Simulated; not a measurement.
```sh
dft run in.yaml --threads 2 --pin off --events-out ev --progress --plain --max-ram 4352MiB
```

```yaml
crystal:
  periodic: [false, false, false]
  atoms:
    - {symbol: F, position_ang: [0.609795, -1.410619, -0.453021]}
    - {symbol: B, position_ang: [-0.548811, -0.867083, -0.091371]}
    - {symbol: Al, position_ang: [-1.025170, 1.239926, 0.184467]}
    - {symbol: Cl, position_ang: [-2.069835, -1.463546, -0.854872]}
    - {symbol: H, position_ang: [-0.720946, -0.610129, 1.117226]}
    - {symbol: H, position_ang: [-1.900970, 1.753478, 1.434972]}
basis:
  gaussian: {orbitals: def2-TZVPP}
hamiltonian: {xc: {name: wB97M-V}}
```

Describe the molecule in this file.

The molecule is AlBClFH2. This geometry has C1 symmetry. Coordination, clear cases only: 1 Al bent.

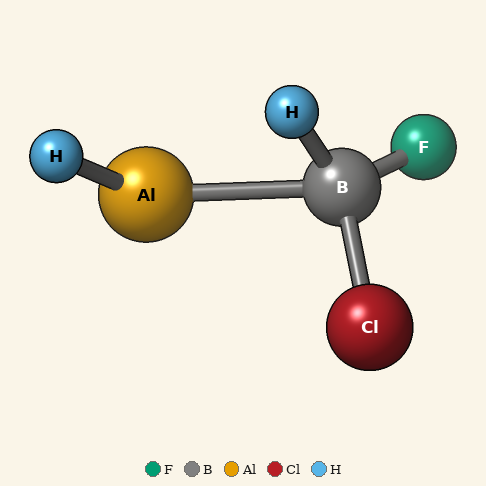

Time and hardware: the wB97M-V/def2-TZVPP run behind this (6 atoms in its input) took 8.5 s on 2 threads of Arm Neoverse V2. The host was shared, so the time is rough. The program was a development build.
